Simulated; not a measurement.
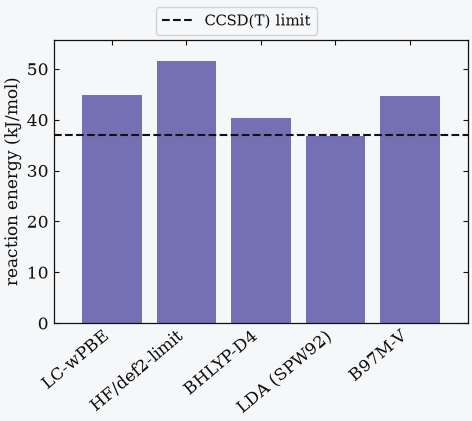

Electronic reaction energy of SiNH₃ClF (N[SiH](F)Cl) + CH₄O (CO) → CH₆ClNOSi (CO[SiH](N)Cl) + HF (F) (SMILES in brackets) at several levels (functionals in def2-TZVPP unless a basis is named), isolated molecules at PBE0-D4 triple-zeta geometries, minima by their frequencies, no zero-point or thermal terms. The line is frozen-core CCSD(T) at the basis limit (MP2 extrapolated from triple and quadruple zeta, plus CCSD(T) less MP2 in a smaller set). No dispersion term is added to LC-wPBE.

Question: Which level comes closest to the line (CCSD(T) limit), and which misses most?

Answer: Closest LDA (SPW92) (36.7 kJ/mol), against 36.9 kJ/mol; farthest HF/def2-limit (51.5 kJ/mol).

Question: What do zero-point energy and temperature add?

Answer: Zero-point change −5.9 kJ/mol; at 298.15 K and 1 bar the CCSD(T) limit plus thermal terms gives an enthalpy of reaction of 34.4 and a free energy of 37.9 kJ/mol (harmonic PBE0-D4 modes, ideal gas).

Note: one conformer of each flexible molecule.
